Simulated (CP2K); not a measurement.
**IPEA1-xTB run of Si2NH7O2 (SMILES N[SiH2][SiH](O)O)**

What is the energy change on altering one bond length of Si2NH7O2 at IPEA1-xTB? 

The calculation is run with CP2K 2026.2.

3 further runs of the same task are left out: 1 that didn't finish, 2 set aside as unsound or not needed.

## (1) Starting point

Si2NH7O2: 12 atoms, total charge 0, spin state singlet. As SMILES, `N[SiH2][SiH](O)O`. The shape comes from a force field and isn't a relaxed structure. This is one conformer, not always the lowest.

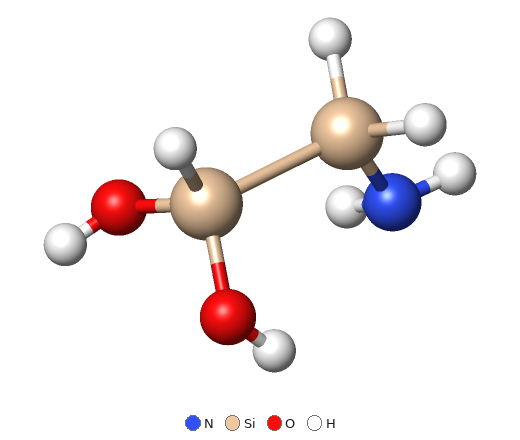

Viewed from a chosen angle; nitrogen blue, silicon light orange, oxygen red, hydrogen white.

## (2) Energy and gradient at IPEA1-xTB

The input, run.inp:

```
&GLOBAL
 PROJECT_NAME run
 RUN_TYPE ENERGY_FORCE
 PRINT_LEVEL MEDIUM
&END GLOBAL

&FORCE_EVAL
 METHOD Quickstep
 &DFT
  &QS
   METHOD XTB
   EPS_DEFAULT 1.0E-10
   &XTB
    GFN_TYPE TBLITE
    &TBLITE
     METHOD IPEA1
    &END TBLITE
    CHECK_ATOMIC_CHARGES F
   &END XTB
  &END QS
  &POISSON
   PERIODIC NONE
   POISSON_SOLVER ANALYTIC
  &END POISSON
  &SCF
   SCF_GUESS ATOMIC
   EPS_SCF 1.0E-06
   MAX_SCF 150
   ADDED_MOS 4
   &DIAGONALIZATION
    ALGORITHM STANDARD
   &END DIAGONALIZATION
   &MIXING
    METHOD DIRECT_P_MIXING
    ALPHA 0.4
   &END MIXING
   &SMEAR ON
    METHOD FERMI_DIRAC
    ELECTRONIC_TEMPERATURE [K] 300
   &END SMEAR
  &END SCF
  &PRINT
   &MOMENTS
    PERIODIC F
    REFERENCE COM
    MAX_MOMENT 1
   &END MOMENTS
   &MO ON
    ENERGIES T
    OCCUPATION_NUMBERS T
    NDIGITS 6
    &EACH
     QS_SCF 0
    &END EACH
    ADD_LAST NUMERIC
   &END MO
   &HIRSHFELD OFF
   &END HIRSHFELD
  &END PRINT
 &END DFT
 &SUBSYS
  &CELL
   ABC 20.1 19.2 21.1
   PERIODIC NONE
  &END CELL
  &COORD
   N     -1.228900     1.045300     1.180400
   Si    -0.153300    -0.197700     1.252900
   Si     0.855800    -0.563900    -0.866800
   O     -0.147000    -1.111400    -1.958200
   O      1.471700     0.864500    -1.466400
   H     -2.056200     0.818800     0.576200
   H     -1.648900     1.235500     2.098200
   H      0.879700     0.213400     2.275900
   H     -0.916300    -1.357500     1.750800
   H      1.994100    -1.545700    -0.732700
   H      0.077700    -1.117300    -2.853400
   H      0.948600     1.660900    -1.222900
  &END COORD
  &TOPOLOGY
   &CENTER_COORDINATES
   &END CENTER_COORDINATES
  &END TOPOLOGY
 &END SUBSYS
 &PRINT
  &FORCES ON
  &END FORCES
 &END PRINT
&END FORCE_EVAL
```

Command:

```sh
$ OMP_NUM_THREADS=1 cp2k.psmp run.inp > run.out
```

What it wrote:

```text
CP2K| version string:                                       CP2K version 2026.2
 CP2K| Input file name                                                   run.inp

 GLOBAL| Basis set file name                                           BASIS_SET
 GLOBAL| Potential file name                                           POTENTIAL
 GLOBAL| Coordinate file name                                      __STD_INPUT__
 GLOBAL| Method name                                                        CP2K
 GLOBAL| Project name                                                        run
 GLOBAL| Run type                                                   ENERGY_FORCE
 GLOBAL| FFT library                                                       FFTW3
 GLOBAL| Diagonalization library                                       ScaLAPACK
 GLOBAL| Global print level                                               MEDIUM
 GLOBAL| Total number of message passing processes                             1
 GLOBAL| Number of threads for this process                                    1
 GLOBAL| CPU model name                                                  UNKNOWN

 CELL| Volume [angstrom^3]:                                          8142.912000
 CELL| Vector a [angstrom]:      20.100     0.000     0.000   |a| =    20.100000
 CELL| Vector b [angstrom]:       0.000    19.200     0.000   |b| =    19.200000
 CELL| Vector c [angstrom]:       0.000     0.000    21.100   |c| =    21.100000
 CELL| Angle (b,c), alpha [degree]:                                    90.000000
 CELL| Angle (a,c), beta  [degree]:                                    90.000000
 CELL| Angle (a,b), gamma [degree]:                                    90.000000
 CELL| Numerically orthorhombic:                                             YES
 CELL| Periodicity                                                          NONE

 GENERATE|  Preliminary Number of Bonds generated:                             0
 GENERATE|  Achieved consistency in connectivity generation.

                  #####   #####        #     #   #     #       #
                 #     # #     #      #    ##### #     #   # #####  ####
                 #     # #           #       #   ###   #       #   #    #
                 #     #  #####     #        #   #  #  #   #   #   ######
                 #   # #       #   #         #   #   # #   #   #   #
                 #    #  #     #  #          #   #  #  # # #   #    #   #
                  #### #  #####  #           #   ###   ##  #   #     ###

                                   IPEA1-xTB
                                 Version 0.0

 xTB| Parameter file                                             xTB1_parameters
 xTB| Basis expansion STO-NG                                                   6
 xTB| Basis expansion STO-NG for Hydrogen                                      4
 xTB| Repulsive pair potential accuracy                               0.1000E-09
 xTB| Repulsive enhancement factor                                      0.000000
 xTB| Halogen interaction potential                                            T
 xTB| Halogen interaction potential cutoff radius                         20.000
 xTB| Nonbonded interactions                                                   F
 xTB| vdW potential type:                                              DFTD3(BJ)
 xTB| D3 Dispersion: Parameter                                         dftd3.dat
 xTB| Huckel constants ks kp kd                        1.850     2.250     2.000
 xTB| Huckel constants ksp k2sh                                  2.080     2.850
 xTB| Mataga-Nishimoto exponent                                            2.000
 xTB| Repulsion potential exponent                                         1.500
 xTB| Coordination number scaling kcn(s) kcn(p) kc     0.006    -0.003    -0.005
 xTB| Electronegativity scaling                                           -0.007
 xTB| Halogen potential scaling kxr kx2                          1.300     0.440
 xTB| SCC mixer:                                                       AUTO
 xTB| tblite accuracy:                                                 1.000E+00
 xTB| tblite SCC mixer damping:                                            0.400
 xTB| tblite SCC mixer iterations:                                           250
 xTB| tblite SCC mixer memory:                                               250
 xTB| tblite SCC mixer solver:                                         GVD
 xTB| tblite SCC mixer omega0:                                         1.000E-02
 xTB| tblite SCC mixer min weight:                                     1.000E+00
 xTB| tblite SCC mixer max weight:                                     1.000E+05
 xTB| tblite SCC mixer weight factor:                                  1.000E-02

 ATOMIC KIND INFORMATION

  1. Atomic kind: N                                     Number of atoms:       1

     Orbital Basis Set                                                 N _STO-9G

       Number of orbital shell sets:                                           3
       Number of orbital shells:                                               3
       Number of primitive Cartesian functions:                               21
       Number of Cartesian basis functions:                                    5
       Number of spherical basis functions:                                    5
       Norm type:                                                              3

     AE Potential information for                                       Nitrogen
       Gaussian exponent of the core charge distribution:               3.555556
       Electronic configuration (s p d ...):                       2   3   0   0

[... 105 lines left out ...]
 Extrapolation method: initial_guess

 Number of electrons:                                                         32
 Number of occupied orbitals:                                                 16
 Number of molecular orbitals:                                                47

 Number of orbital functions:                                                 47
 Number of independent orbital functions:                                     47

 SCF WAVEFUNCTION OPTIMIZATION

  Step     Update method      Time    Convergence         Total energy    Change
  ------------------------------------------------------------------------------
     1 TBLite/Diag 0.40E+00    0.0     1.30689573       -19.7012737406 -1.97E+01
     2 TBLite/Diag 0.40E+00    0.0     1.46899308       -14.4994410727  5.20E+00
     3 TBLite/Diag 0.40E+00    0.0     1.44531921       -20.6869129503 -6.19E+00
     4 TBLite/Diag 0.40E+00    0.0     0.09116140       -20.9638971721 -2.77E-01
     5 TBLite/Diag 0.40E+00    0.0     0.02958001       -21.0585948650 -9.47E-02
     6 TBLite/Diag 0.40E+00    0.0     0.04710271       -21.1606129914 -1.02E-01
     7 TBLite/Diag 0.40E+00    0.0     0.06134369       -21.2072679209 -4.67E-02
     8 TBLite/Diag 0.40E+00    0.0     0.01107648       -21.2079115364 -6.44E-04
     9 TBLite/Diag 0.40E+00    0.0     0.00427690       -21.2078885703  2.30E-05
    10 TBLite/Diag 0.40E+00    0.0     0.00323977       -21.2079211255 -3.26E-05
    11 TBLite/Diag 0.40E+00    0.0     0.00180002       -21.2079287047 -7.58E-06
    12 TBLite/Diag 0.40E+00    0.0     0.00042568       -21.2079315826 -2.88E-06
    13 TBLite/Diag 0.40E+00    0.0     0.00025019       -21.2079320574 -4.75E-07
    14 TBLite/Diag 0.40E+00    0.0     0.00002381       -21.2079320577 -3.12E-10
    15 TBLite/Diag 0.40E+00    0.0     0.00001643       -21.2079320579 -1.92E-10
    16 TBLite/Diag 0.40E+00    0.0     0.00000380       -21.2079320582 -3.81E-10
    17 TBLite/Diag 0.40E+00    0.0     0.00000412       -21.2079320584 -1.43E-10
    18 TBLite/Diag 0.40E+00    0.0     0.00000011       -21.2079320584 -1.10E-13

  *** SCF run converged in    18 steps ***

  Core Hamiltonian energy:                                    -21.46250831192993
  Repulsive potential energy:                                   0.20001264938621
  Electrostatic energy:                                         0.05872719253331
  Self-consistent dispersion energy:                            0.00000000000000
  Non-self consistent dispersion energy:                       -0.00416358836879
  Correction for halogen bonding:                               0.00000000000000
  Electronic entropic energy:                                  -0.00000000000000
  Fermi energy:                                                -0.26503765227166

  Total energy:                                               -21.20793205837920
  Total energy (extrapolated to T->0):                        -21.20793205837920

 MULLIKEN POPULATION ANALYSIS

  # Atom   Element   Kind        Atomic population                    Net charge
       1     N          1                 5.329715                     -0.329715
       2     Si         2                 3.887230                      0.112770
       3     Si         2                 3.790376                      0.209624
[... 8 lines of this table left out ...]
      12     H          4                 0.769184                      0.230816
 # Total charge                          32.000000                     -0.000000

 TB_DIPOLE| Dipole type                                             non-periodic
 TB_DIPOLE| Ref. Point [Bohr]      19.44805970      17.84582696      20.04099366
 TB_DIPOLE| Moment [a.u.]          -0.77171274       0.42490822      -0.02876701
 TB_DIPOLE| Moment [Debye]         -1.96149794       1.08000886      -0.07311843
 TB_DIPOLE| Derivative [a.u.]       0.00000000       0.00000000       0.00000000

 MO| EIGENVALUES AND OCCUPATION NUMBERS
 MO|
 MO|  Index      Eigenvalue [a.u.]        Eigenvalue [eV]             Occupation
 MO|      1              -0.968264             -26.347803               2.000000
 MO|      2              -0.943040             -25.661421               2.000000
 MO|      3              -0.905179             -24.631168               2.000000
[... 43 lines of this table left out ...]
 MO|     47               8.154510             221.895495               0.000000
 MO| Sum:                                                              32.000000
 MO| E(Fermi):           -0.265038 a.u.         -7.212041 eV
 MO| Band gap:            0.160827 a.u.          4.376338 eV

 ENERGY| Total FORCE_EVAL ( QS ) energy [hartree]            -21.207932058379196

 FORCES| Atomic forces [hartree/bohr]
 FORCES|   Atom     x               y               z               |f|
 FORCES|      1 -6.56535513E-02  1.82815613E-02 -2.31694005E-03   6.81907068E-02
 FORCES|      2  6.06472322E-02 -5.30654318E-02  1.19576020E-03   8.05943960E-02
 FORCES|      3  2.56769932E-02  9.94048787E-03  2.08116090E-02   3.45144078E-02
[... 9 lines of this table left out ...]
 FORCES| Sum    -3.08780779E-16  6.07153217E-17  2.32452946E-16
 FORCES| Total atomic force                                       3.91236874E-16

 MEMORY| Estimated peak process memory [MiB]                                 144

 -------------------------------------------------------------------------------
 ----                             MULTIGRID INFO                            ----
 -------------------------------------------------------------------------------
 total grid count     :          4830              cutoff [a.u.]            1.00

 -------------------------------------------------------------------------------
 -                                                                             -
 -                                T I M I N G                                  -
 -                                                                             -
 -------------------------------------------------------------------------------
 SUBROUTINE                       CALLS  ASD         SELF TIME        TOTAL TIME
                                MAXIMUM       AVERAGE  MAXIMUM  AVERAGE  MAXIMUM
 CP2K                                 1  1.0    0.003    0.003    0.057    0.057
 qs_forces                            1  2.0    0.000    0.000    0.047    0.047
 qs_energies                          1  3.0    0.000    0.000    0.040    0.040
 scf_env_do_scf                       1  4.0    0.000    0.000    0.035    0.035
 scf_env_do_scf_inner_loop           18  5.0    0.002    0.002    0.034    0.034
 qs_scf_new_mos                      18  6.0    0.000    0.000    0.028    0.028
 cp_dbcsr_plus_fm_fm_t               20  7.9    0.000    0.000    0.015    0.015
 calculate_dm_sparse                 19  7.0    0.000    0.000    0.014    0.014
 dbcsr_multiply_generic              20  8.9    0.001    0.001    0.011    0.011
 eigensolver                         19  7.0    0.001    0.001    0.007    0.007
 qs_init_subsys                       1  2.0    0.002    0.002    0.006    0.006
 copy_dbcsr_to_fm                    37  7.4    0.000    0.000    0.006    0.006
 dbcsr_complete_redistribute         77  9.2    0.004    0.004    0.006    0.006
 cp_fm_syevd                         19  8.0    0.005    0.005    0.005    0.005
 rebuild_ks_matrix                   19  6.8    0.000    0.000    0.005    0.005
 -------------------------------------------------------------------------------

 -------------------------------------------------------------------------------
```

Wall time 0.28 s (1 thread of Arm Neoverse V1, shared host).

(Continued in part 2 of 2.)
